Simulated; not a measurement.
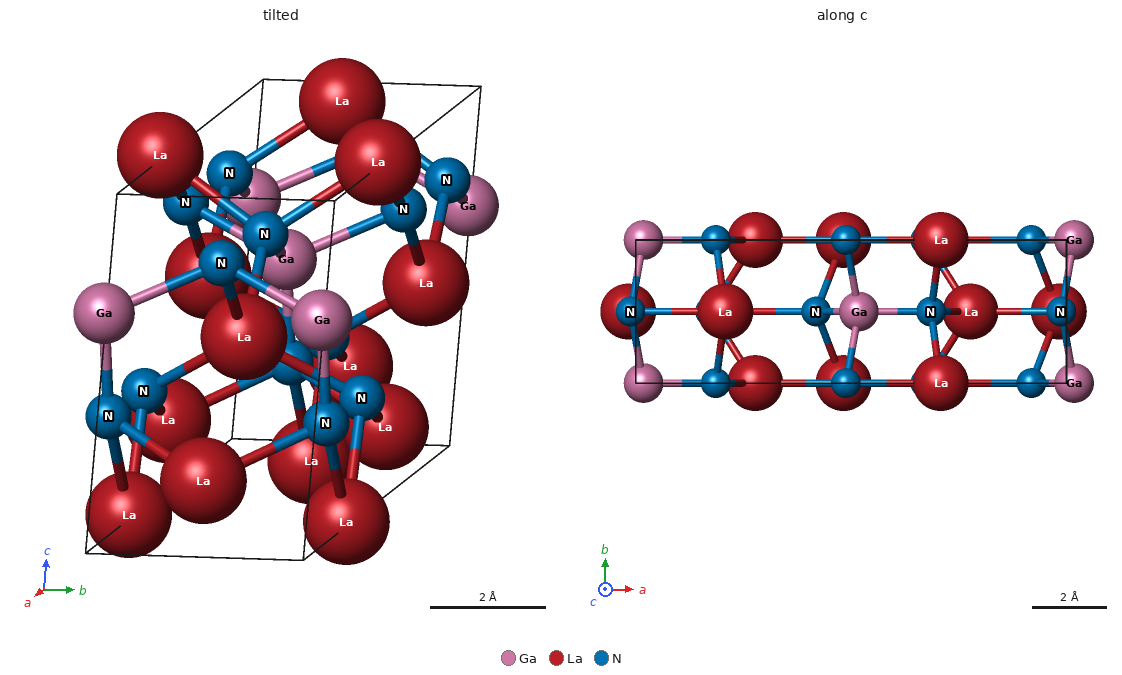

Structure drawing (ball-and-stick), viewed slightly off an axis and along the c axis. The conventional unit cell is outlined; an atom on or near a face, edge or corner is repeated at each equivalent position.

La₃GaN₄, space group Cm (No. 8), a = 12.905 Å, b = 3.885 Å, c = 6.546 Å, α = 90.00°, β = 115.06°, γ = 90.00°. The structure was taken from a structure type filled with these elements by a generator (whether the compound takes this form wasn't checked). Earlier steps of the study, as a rule a relaxation of our own, may have changed the cell and positions, so they can lie some per cent off the listed ones. A calculation with the program used it as input.

This one geometry was computed with an electronic-structure code (DFT, plane waves, PAW) at five levels of theory: PBE0, HSE06, PBE with spin-orbit coupling, r2SCAN and PBE. It was relaxed beforehand with r2SCAN.

Which level gives the highest pressure at this volume, and what does that say about its equilibrium volume?

Answer. Highest: PBE with spin-orbit coupling (1.2 GPa) and PBE (1.3 GPa), which points to the largest equilibrium volume. Lowest, with the smallest volume: PBE0 (-0.8 GPa) and HSE06 (-0.8 GPa). Levels within 0.5 GPa of each other can't be told apart.

How does the band gap change with the level of theory?

Answer. PBE with spin-orbit coupling: a gap of 0.42 eV, indirect; PBE: a gap of 0.47 eV, indirect; r2SCAN: a gap of 0.71 eV, indirect; HSE06: a gap of 1.35 eV, indirect; PBE0: a gap of 2.02 eV, indirect.

Collect the results in a table.

Answer.
| level | cutoff (eV) | k-mesh of the run's cell | gap (eV) | pressure (GPa) |
| --- | --- | --- | --- | --- |
| PBE0 | 420 | 4×4×4 | 2.02 | -0.8 |
| HSE06 | 420 | 4×4×4 | 1.35 | -0.8 |
| PBE with spin-orbit coupling | 420 | 8×8×4 | 0.42 | 1.2 |
| r2SCAN | 500 | 8×8×4 | 0.71 | 0.0 |
| PBE | 420 | 8×8×4 | 0.47 | 1.3 |

Gaps are taken on the k-mesh, the band path or extra points of each run.

Run times: 5 timed runs behind this (inputs of 8 atoms) needed 33 s to 2.1 min of wall time each (median 52 s), on 2 threads of AMD EPYC 7R13 (Zen 3), plus one NVIDIA H100 GPU for 3 of the runs. Of these: PBE band structure, 33 s on 2 threads; r2SCAN single point, 52 s on 2 threads; HSE06 single point, 2 min on one NVIDIA H100 GPU, with 2 threads; PBE0 single point, 2.1 min on one NVIDIA H100 GPU, with 2 threads. The times give a sense of scale, and aren't a controlled comparison. The hosts were shared, so the times are rough. The program was a development build.
